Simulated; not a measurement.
**Geometry relaxation, with input and output: C2H11AlSSi2**

C2H11AlSSi2, SMILES [AlH2][C]([SiH3])(S)C[SiH3], set up with RKS BHLYP-D4/STO-3G.

It belongs to a series of runs on one base structure; here: end point A relaxed.

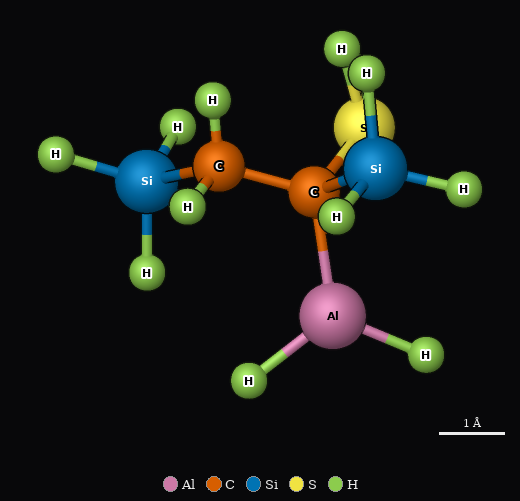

The structure as given in the input (ball-and-stick view, seen at a tilt). Sticks mark near contacts.

## Input file
```yaml
crystal:
  periodic: [false, false, false]
  atoms:
    - { symbol: Al, position_ang: [-1.9373, -0.2925, -0.7468] }
    - { symbol: C, position_ang: [-0.032, -0.4527, -0.3378] }
    - { symbol: Si, position_ang: [0.1536, -2.2274, 0.2105] }
    - { symbol: S, position_ang: [0.9974, -0.214, -1.8835] }
    - { symbol: C, position_ang: [0.4562, 0.4923, 0.7659] }
    - { symbol: Si, position_ang: [0.4032, 2.3548, 0.3612] }
    - { symbol: H, position_ang: [-2.8364, 0.8337, 0.0288] }
    - { symbol: H, position_ang: [-2.6219, -1.1689, -1.8663] }
    - { symbol: H, position_ang: [-0.2527, -3.1269, -0.7963] }
    - { symbol: H, position_ang: [1.6068, -2.4805, 0.5427] }
    - { symbol: H, position_ang: [-0.6186, -2.4639, 1.4602] }
    - { symbol: H, position_ang: [2.1924, -0.43, -1.2497] }
    - { symbol: H, position_ang: [1.457, 0.2865, 1.034] }
    - { symbol: H, position_ang: [-0.1899, 0.3604, 1.7121] }
    - { symbol: H, position_ang: [-0.9734, 2.7405, 0.0585] }
    - { symbol: H, position_ang: [0.8924, 3.1426, 1.5371] }
    - { symbol: H, position_ang: [1.2841, 2.6456, -0.7906] }
basis:
  gaussian: { orbitals: STO-3G }
hamiltonian:
  xc: bhlyp
  dispersion: d4
relax:
  f_tol: 0.015
  max_steps: 40
```

Machine: 1 CPU thread, shared host.

Command:
```bash
dft run input.yaml --threads 1 --pin off --max-ram 2048MiB --backend cpu --events-out ev --progress --plain --runs-dir out
```

## Log
```
Error: YAML parse error: error: line 24 column 7: hamiltonian.xc: unknown variant `bhlyp`, expected one of `lda`, `lda-pw`, `pw92`, `pbe`, `pbesol`, `rpbe`, `revpbe`, `blyp`, `pbe0`, `revpbe0`, `b3lyp`, `b3lyp5`, `hse06`, `wpbeh`, `hiss`, `lc_wpbe`, `cam_b3lyp`, `hf`, `r2scan`, `r2scanh`, `r2scan0`, `r2scan50`
  --> <input>:24:7
   |
22 |   gaussian: { orbitals: STO-3G }
23 | hamiltonian:
24 |   xc: bhlyp
   |       ^ hamiltonian.xc: unknown variant `bhlyp`, expected one of `lda`, `lda-pw`, `pw92`, `pbe`, `pbesol`, `rpbe`, `revpbe`, `blyp`, `pbe0`, `revpbe0`, `b3lyp`, `b3lyp5`, `hse06`, `wpbeh`, `hiss`, `lc_wpbe`, `cam_b3lyp`, `hf`, `r2scan`, `r2scanh`, `r2scan0`, `r2scan50`
25 |   dispersion: d4
26 | relax:
   |
```

## Outcome

| quantity | value |
| --- | --- |
| outcome | refused by the program |

## What went wrong

The program refused the input: “YAML parse error: error: line 24 column 7: hamiltonian.xc: unknown variant `bhlyp`, expected one of `lda`, `lda-pw`, `pw92`, `pbe`, `pbesol`, `rpbe`, `revpbe`, `blyp`, `pbe0`, `revpbe0`, `b3lyp`, `b3lyp5`, `hse06`, `wpbeh`, `hiss`, `lc_wpbe`, `cam_b3lyp`, `hf`, `r2scan`, `r2scanh`, `r2scan0`, `r2scan50` --> …”

Run time: the BHLYP-D4/STO-3G relaxation behind this (17 atoms in its input) lasted 0.49 s of wall time on one thread (processor not recorded). The program was a development build.
